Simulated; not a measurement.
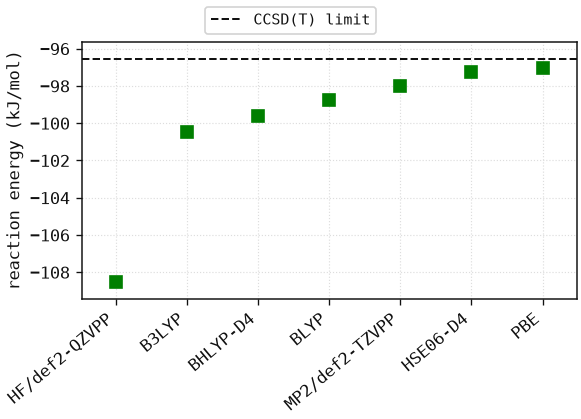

Electronic reaction energy of CH₈AlNOSi ([NH2][Al]([OH])[CH2][SiH3]) + H₂S (S) → AlNH₄SO ([NH2][Al]([OH])[SH]) + CH₆Si (C[SiH3]) (SMILES in brackets) at several levels (functionals in def2-TZVPP unless a basis is named), isolated molecules at PBE0-D4 triple-zeta geometries, minima by their frequencies, no zero-point or thermal terms. The line is frozen-core CCSD(T) at the basis limit (MP2 extrapolated from triple and quadruple zeta, plus CCSD(T) less MP2 in a smaller set). No dispersion term is added to B3LYP, BLYP and PBE. The distance of MP2/def2-TZVPP to the limit includes basis error.

### What range do the values span, the line included?

From −108.5 kJ/mol (HF/def2-QZVPP) to −96.6 kJ/mol (CCSD(T) limit).

### What do zero-point energy and temperature add?

Zero-point change 9.2 kJ/mol; at 298.15 K and 1 bar the CCSD(T) limit plus thermal terms gives an enthalpy of reaction of −89.3 and a free energy of −88.6 kJ/mol (harmonic PBE0-D4 modes, ideal gas).

Known limits of this run: one conformer of each flexible molecule.
